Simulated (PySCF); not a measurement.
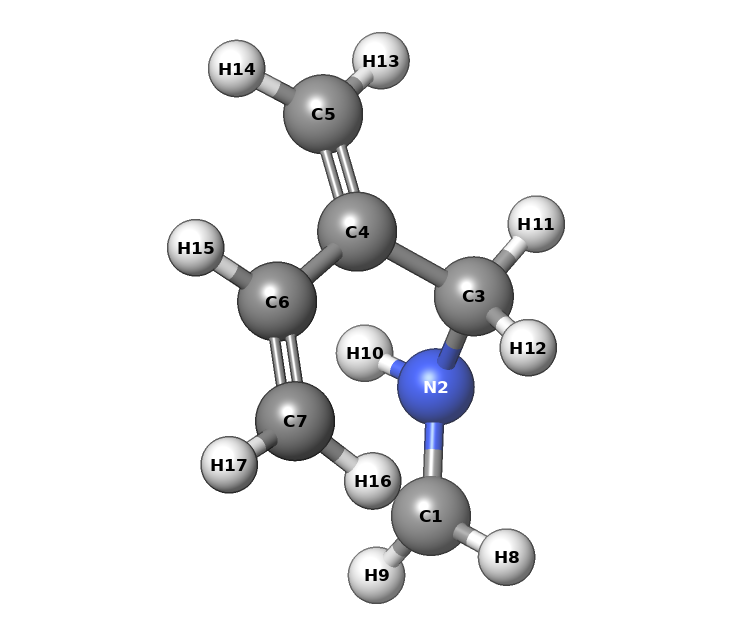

The species is neutral and a spin doublet. The geometry was computed by an optimisation with GFN2-xTB. No frequency run is at hand to confirm it as a minimum. Method: UKS B3LYP, pcH-1 on C H N, non-relativistic (PySCF 2.14.0). Fermi-contact and spin-dipolar terms alone, no spin-orbit part.

Question. Which nucleus has the largest dipolar (anisotropic) hyperfine coupling?

Answer. 13C at C1: principal values −64.4, −63.9, 128.3 MHz.

List the isotropic and dipolar parts for the nuclei with the largest dipolar parts, one of each equivalent set.

| atom | isotope | a_iso (MHz) | dipolar part (MHz) |
| --- | --- | --- | --- |
| C1 | 13C | 81.3 | −64.4, −63.9, 128.3 |
| H9 | 1H | −48.4 | −31.5, 0.2, 31.2 |
| H8 | 1H | −32.1 | −31.1, 0.4, 30.8 |
| N2 | 14N | 17.4 | −13.2, −12.6, 25.8 |
| H10 | 1H | −10.6 | −14.6, −5.6, 20.2 |
| C5 | 13C | 6.5 | −6.6, −6.1, 12.7 |
| H16 | 1H | −0.4 | −7.2, −5.0, 12.2 |
| H12 | 1H | −1.5 | −3.9, −2.8, 6.8 |

The PySCF run behind this (17 atoms in its input) took 95 s (wall time) on one thread of Arm Neoverse N1, with a peak memory of 1 GiB. The host was shared with other jobs, which can slow a run.
